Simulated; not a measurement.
**C5H7NSe (SMILES Cc1c[se]nc1C): density, localisation and related maps**

```xyz
14

C    -1.3943   -0.2306    1.7339
C    -1.0109   -0.4807    0.3031
C    -1.8854   -0.5757   -0.7444
C     0.3695   -0.6520   -0.1235
C     1.5185   -0.5898    0.8447
N     0.6159   -0.8668   -1.3923
Se   -0.9563   -0.8917   -2.3301
H    -2.4827   -0.1271    1.8465
H    -0.9249    0.6900    2.1197
H    -1.0629   -1.0548    2.3877
H    -2.9709   -0.4853   -0.6965
H     1.5530    0.3873    1.3548
H     2.4646   -0.7457    0.3111
H     1.4184   -1.3602    1.6272
```

Geometry: B3LYP-D3(BJ)/def2-SVP.

These are results of an electronic-structure code, isolated molecule in a Gaussian basis; Kohn-Sham density functional theory, functional PBE0, not measurements.

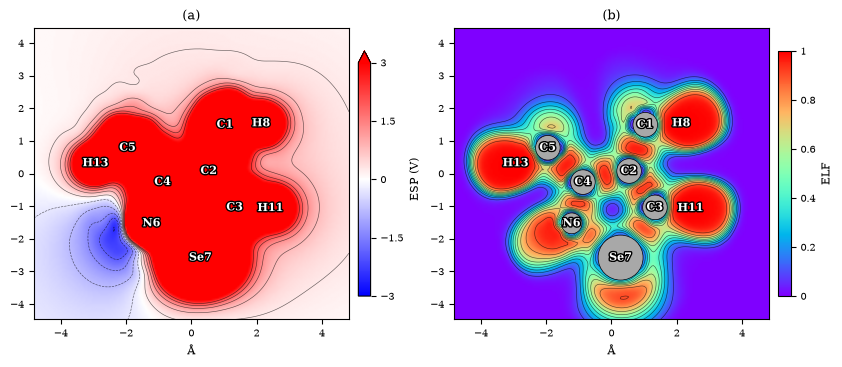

Figure 1. (a) molecular electrostatic potential; (b) electron localisation function on the plane of atoms C2, C1 and H8. Grey discs cover the atomic cores in the ELF map.

Q: Interpret the plot.

A: Atoms in the plane: C, N, Se and H. C–N (1.31 Å): the ELF peaks at about 0.90 between the atoms: localised, covalent bonding. C–C (1.37 Å): the ELF peaks at about 0.95 between the atoms (a covalent bond). Se–N (1.83 Å): the ELF peaks at about 0.85 between the atoms (a covalent bond). C–Se (1.86 Å): the ELF peaks at about 0.90 between the atoms; localised, covalent bonding. C–H (1.09 Å): the ELF climbs to about 1 towards the hydrogen, as it does in any bond to H; an ordinary covalent bond to hydrogen. The ELF also peaks beside Se7 and N6, away from the bonds: lone-pair regions. In this plane, outside the dense part of the molecule, the potential is most negative (−2.4 V) near N6.

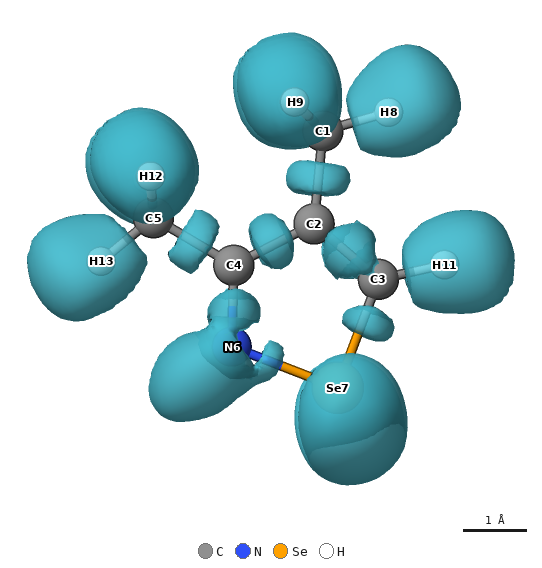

Figure 2. Isosurface of the ELF at 0.75 (cyan), seen across its widest extent. Only the valence region is drawn (cores and ρ < 0.01 e/Å³ removed).

Q: What do the ELF domains correspond to?

A: The ELF exceeds this value in four regions between bonded C–C atoms (shared pairs), one region between bonded C–Se atoms (shared pairs), seven regions around hydrogen nuclei, one region on N in which the atom's valence shell and bonds are merged and one region wrapped around Se (its valence shell).

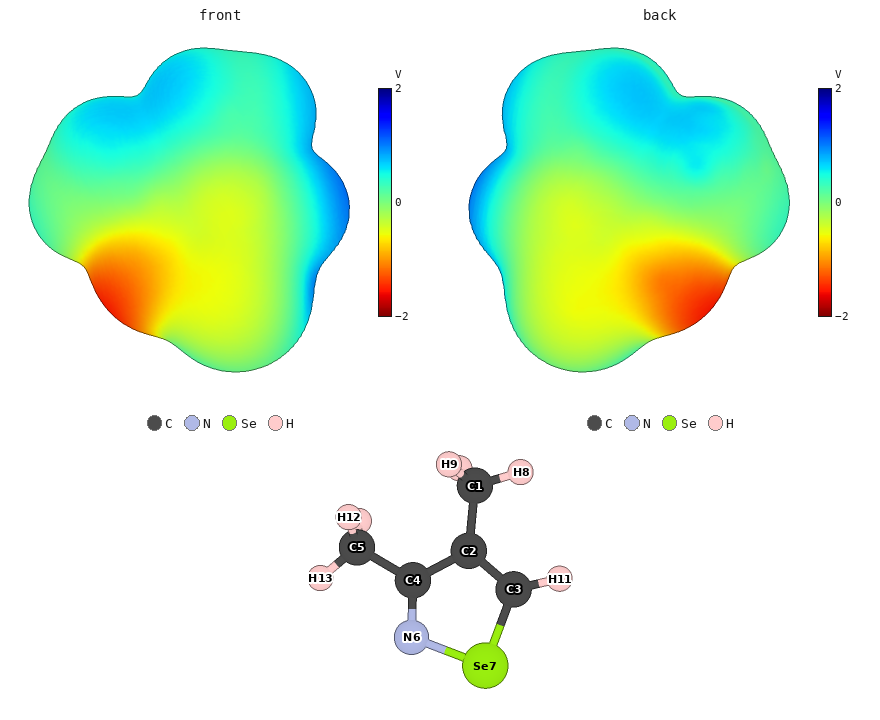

Figure 3. The molecular electrostatic potential painted on the density surface at 0.001 e/bohr³, seen from the front and from behind; the colour scale runs from red (negative) to blue (positive). The bare structure is drawn below in the same view.

Q: Describe the electrostatic potential map.

A: The most negative region (about −1.5 V) lies over N6, the most positive (about +1.0 V) over H11. N6 is a likely acceptor of a hydrogen bond.

Q: How polar is the molecule by this calculation?

A: Its dipole moment is 2.69 D.

Timing: the run behind this (14 atoms in its input) took 8.1 s of wall time on 4 threads of Arm Neoverse V1. Command: `dft run input.yaml --threads 4 --pin off --max-ram 7830MiB --events-out events.jsonl --progress --plain --runs-dir runs`. The host was shared, so the time is rough. The program was a development build.
